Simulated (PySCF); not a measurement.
NMR shielding calculation, with input and output: Si7H12S4Cl2O2F2

The run: NMR shielding calculation of Si7H12S4Cl2O2F2, SMILES F[Si](F)(S[SiH2]O[SiH3])S[Si@H](O[SiH3])S[Si@H](Cl)S[SiH2]Cl. Method and program: GIAO CAM-B3LYP/6-31G* NMR shielding, non-relativistic, gas phase (PySCF 2.14.0).

The geometry comes from this level: GFN2-xTB. Figures and captions count atoms from 1; the log counts them from 0 in places.

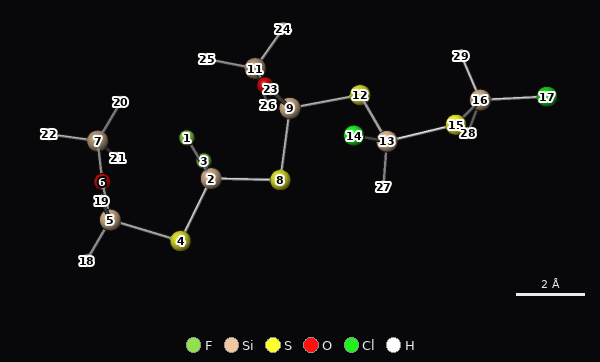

The structure (ball-and-stick view, seen at a tilt; atoms are numbered from 1 in the order of the input). Bond lengths as drawn: Cl–Si 1.99 to 2.00 Å, F–Si 1.60 Å, H–Si 1.45 to 1.46 Å, O–Si 1.59 to 1.64 Å and S–Si 2.09 to 2.18 Å.

## The input
```
{"job": {"xc": "CAM-B3LYP", "basis": "6-31G*", "kind": "nmr", "pop": true}, "charge": 0, "multiplicity": 1}
F      2.183228     0.438295    -1.001242
Si     1.503966    -1.006874    -0.860168
F      1.760694    -1.235393     0.705613
S      2.421081    -2.471204    -2.038751
Si     4.496189    -1.853213    -1.820449
O      4.753677    -1.360636    -0.324613
Si     4.913485    -0.787962     1.203228
S     -0.563958    -0.884115    -1.250007
Si    -0.875313     1.018038    -0.291334
O     -0.110911     1.063380     1.102992
Si     0.230435     0.801633     2.688328
S     -2.957319     1.233807     0.084935
Si    -3.782481     0.678348    -1.833422
Cl    -2.860146     1.658984    -3.309250
S     -5.845031     1.213510    -1.846703
Si    -6.515039     0.954962     0.209071
Cl    -8.500073     1.077755     0.142109
H      5.225541    -3.081076    -2.059693
H      4.707187    -0.733676    -2.720733
H      4.196448     0.480976     1.251796
H      4.359312    -1.819821     2.072543
H      6.357352    -0.621947     1.354680
H     -0.347667     2.088842    -1.107308
H     -0.611547     1.750498     3.410739
H      1.657078     1.098609     2.755520
H     -0.105149    -0.587723     2.982484
H     -3.646010    -0.754477    -1.995675
H     -6.104573    -0.371256     0.638680
H     -5.960360     2.039688     0.996140
```

The first line tells a small driver script what to run in PySCF; the rest is the geometry in Å.

Launch command:
```bash
OMP_NUM_THREADS=1 python <driver script> task.json out
```

## Output
```
coarse grid: 32896 points
cycle   1  E = -4897.1755678461  dE =  2.363e+00  |g| = 1.363e+00  |ddm| = 5.355e+00
cycle   2  E = -4897.0056131949  dE =  1.700e-01  |g| = 1.749e+00  |ddm| = 2.692e+00
cycle   3  E = -4897.5652635253  dE = -5.597e-01  |g| = 1.546e-01  |ddm| = 1.476e+00
cycle   4  E = -4897.5710450214  dE = -5.781e-03  |g| = 5.210e-02  |ddm| = 2.479e-01
cycle   5  E = -4897.5717864321  dE = -7.414e-04  |g| = 1.358e-02  |ddm| = 7.127e-02
cycle   6  E = -4897.5718221170  dE = -3.568e-05  |g| = 4.136e-03  |ddm| = 1.507e-02
cycle   7  E = -4897.5718258483  dE = -3.731e-06  |g| = 9.189e-04  |ddm| = 5.318e-03
final grid: 264048 points
cycle   8  E = -4897.3003545079  dE = -9.507e-06  |g| = 3.084e-03  |ddm| = 1.673e-02
cycle   9  E = -4897.3003545723  dE = -6.435e-08  |g| = 3.379e-03  |ddm| = 6.029e-03
cycle  10  E = -4897.3003565660  dE = -1.994e-06  |g| = 3.142e-04  |ddm| = 2.879e-03
cycle  11  E = -4897.3003565881  dE = -2.215e-08  |g| = 8.225e-05  |ddm| = 4.674e-04
cycle  12  E = -4897.3003565900  dE = -1.895e-09  |g| = 2.384e-05  |ddm| = 1.499e-04
cycle  13  E = -4897.3003565902  dE = -1.673e-10  |g| = 8.050e-06  |ddm| = 4.058e-05
```

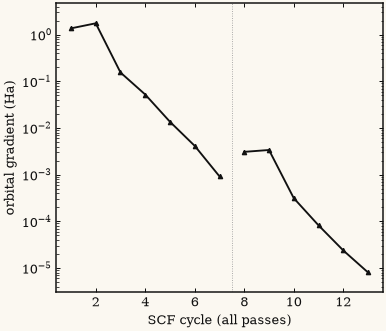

Convergence of the self-consistent field: orbital gradient against the SCF cycle. The dotted line marks the change from a coarse to the final integration grid. The first 7 cycles use a coarse grid, the final grid takes over at cycle 8, and the field converges after 13 cycles in all.

```
converged SCF energy = -4897.3003565902

GIAO shielding tensors (ppm)
atom      isotropic    diamagn.    paramagn.     s11        s22        s33       span
  0 F      311.162     477.067    -165.905    255.252    310.154    368.081    112.829
  1 Si     394.714     886.629    -491.915    346.304    373.750    464.087    117.783
  2 F      301.635     478.546    -176.911    254.805    295.381    354.720     99.915
  3 S      699.463    1063.577    -364.114    579.597    690.109    828.683    249.086
  4 Si     424.338     880.885    -456.548    395.834    409.629    467.550     71.716
  5 O      307.870     395.857     -87.988    244.056    310.921    368.632    124.576
  6 Si     429.897     880.306    -450.408    402.937    408.532    478.223     75.285
  7 S      672.514    1067.670    -395.156    580.201    636.622    800.718    220.517
  8 Si     406.490     888.428    -481.938    390.288    397.339    431.842     41.554
  9 O      285.080     401.785    -116.705    226.363    302.245    326.633    100.271
 10 Si     429.656     885.183    -455.528    404.334    406.564    478.069     73.736
 11 S      667.282    1066.013    -398.730    597.608    648.510    755.729    158.121
 12 Si     379.318     880.970    -501.652    352.003    388.740    397.210     45.207
 13 Cl     903.733    1150.177    -246.443    850.917    886.455    973.828    122.911
 14 S      711.398    1055.948    -344.550    560.501    700.704    872.990    312.489
 15 Si     403.832     875.697    -471.866    366.175    402.034    443.286     77.111
 16 Cl    1002.157    1142.285    -140.129    955.619    992.661   1058.189    102.570
 17 H       26.933      26.398       0.535     22.215     24.675     33.908     11.693
 18 H       26.653      30.034      -3.381     22.884     24.937     32.138      9.254
 19 H       27.138      34.369      -7.231     22.865     28.114     30.434      7.569
 20 H       27.159      31.562      -4.402     23.998     25.938     31.542      7.544
 21 H       27.247      26.253       0.994     23.122     25.313     33.306     10.184
 22 H       26.467      35.809      -9.342     22.480     26.614     30.307      7.826
 23 H       27.229      31.943      -4.713     22.679     26.047     32.962     10.282
 24 H       27.273      34.052      -6.779     22.777     26.744     32.298      9.520
 25 H       27.079      34.811      -7.732     24.154     25.547     31.536      7.382
 26 H       26.246      34.391      -8.145     21.545     27.197     29.996      8.451
 27 H       26.873      32.071      -5.198     21.345     28.416     30.856      9.511
 28 H       26.723      30.837      -4.115     20.757     28.751     30.660      9.903
```

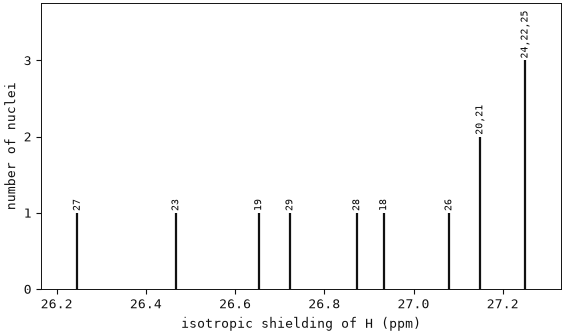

Isotropic shieldings of the hydrogen nuclei in this fixed geometry, labelled by atom number; shielding grows to the right, so chemical shift grows to the left. The least shielded is H27 (26.2 ppm), the most shielded H25 (27.3 ppm).

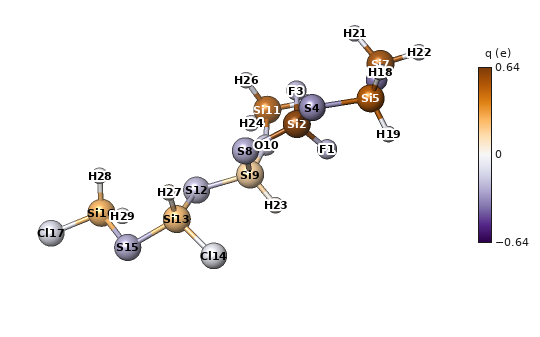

ESP-fitted charges, as the colour of each atom (ball-and-stick view, seen at an oblique angle; atoms are numbered from 1 in the order of the input). By element: F −0.23, Si +0.17 to +0.61, S −0.31 to −0.22, O −0.39 to −0.19, Cl −0.11 to −0.06 and H −0.11 to +0.04 e.

## Key numbers

| quantity | value |
| --- | --- |
| outcome | converged |
| total energy | −4897.300357 hartree |
| HOMO | −8.93 eV |
| LUMO | 0.22 eV |
| dipole moment | 4.71 D |
| isotropic shielding, F | 301.6 to 311.2 ppm |
| isotropic shielding, Si | 379.3 to 429.9 ppm |
| isotropic shielding, S | 667.3 to 711.4 ppm |
| isotropic shielding, O | 285.1 to 307.9 ppm |
| isotropic shielding, Cl | 903.7 to 1002.2 ppm |
| hardware | 1 CPU thread, shared host |
| wall time | 5.3 min |
| peak memory | 2.8 GiB |

Hardware: one thread of Intel Xeon Platinum 8375C. The machine was shared with other jobs.
